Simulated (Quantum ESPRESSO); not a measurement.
# Electron bands of BN

A single layer of BN with a hexagonal cell, flat; a = 2.511 Å in the plane. The plot shows bands calculated in Quantum ESPRESSO with the PBE functional (a plane-wave cutoff of 980 eV). Dots are the computed points. Zero is the top of the valence band.

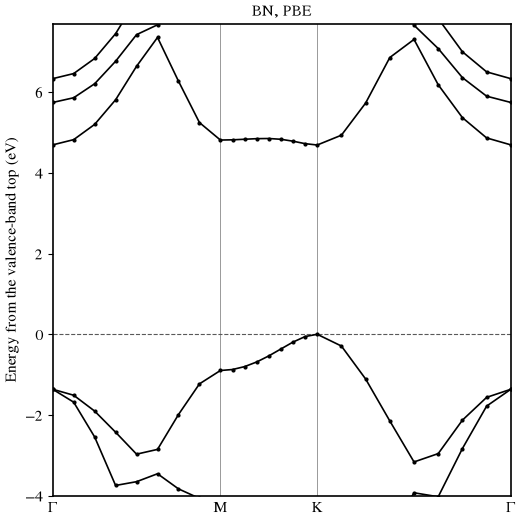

## Read from the plot

1. Where on the path is the highest filled state?
2. Where does the lowest empty state lie?
3. Is the gap on this path direct, and how large is it?

## Answers

1. At K.
2. At K.
3. Direct, 4.69 eV.

PBE as a rule gives too small a gap, so the measured one is probably larger.

Measured cost of this study's runs, whether or not they are used above (Quantum ESPRESSO's pw.x, PBE, BN, 2 atoms, cutoff 72 Ry), all on 4 MPI ranks of Arm Neoverse V1, shared host:

| run | k-mesh | wall time |
| --- | --- | --- |
| SCF | 15×15×1 | 5.6 s |
| bands at fixed density | – | 3.1 s |

Each time is that of one step. Some steps read the files of earlier runs, which need not all be listed here.

[This study's Quantum ESPRESSO runs used version 7.5.]
